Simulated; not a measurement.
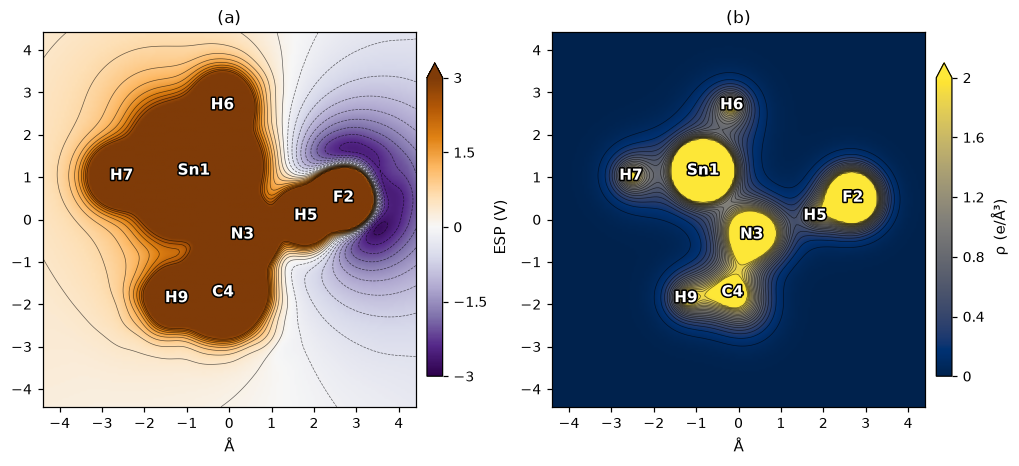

Figure 1: CH$_{5}$NSn···HF. (a) molecular electrostatic potential; (b) electron density on the plane of atoms Sn1, N3 and C4.

The product side of a reaction path; geometry: PBE0-D4/def2-TZVP; core potentials replace the inner electrons of Sn.

Method: RKS PBE0-D4/def2-TZVPP.

```yaml
atoms:
  - { symbol: Sn, position_ang: [-1.3349, 0.0494, -1.0330] }
  - { symbol: F, position_ang: [1.0182, -2.5556, -0.3277] }
  - { symbol: N, position_ang: [0.1900, -0.1966, 0.0635] }
  - { symbol: C, position_ang: [0.7273, 0.8159, 0.9361] }
  - { symbol: H, position_ang: [0.7721, -1.6333, -0.1131] }
  - { symbol: H, position_ang: [-1.8585, -1.2224, -2.0090] }
  - { symbol: H, position_ang: [-2.2207, 1.5074, -1.0884] }
  - { symbol: H, position_ang: [0.7422, 0.4414, 1.9670] }
  - { symbol: H, position_ang: [0.1938, 1.7752, 0.9400] }
  - { symbol: H, position_ang: [1.7706, 1.0185, 0.6645] }
```

> Read the bonding off the picture.

Atoms in the plane: Sn, F, N, C and H.
N3···H5 (1.56 Å): the density falls to about 0.51 e/Å³ on the way: a closed-shell contact with the geometry of a hydrogen bond.
C–N (1.44 Å): the density is about 2 e/Å³ at the midpoint.
Sn–N (1.89 Å): ρ is about 1 e/Å³ halfway.
F–H (0.98 Å): ρ at the midpoint is about 4.2 e/Å³.
C–H (1.10 Å): the density is about 2 e/Å³ at the midpoint.
Outside the dense part of the complex the potential is most negative (−2.8 V) near F2.

The PBE0-D4/def2-TZVPP run behind this (10 atoms in its input) needed 2.2 s on 4 threads of Arm Neoverse V2. Launch command: `dft run in.yaml --threads 4 --pin off --events-out ev --progress --plain --max-ram 9574MiB`. The host was shared, so the time is rough. The program was a development build.
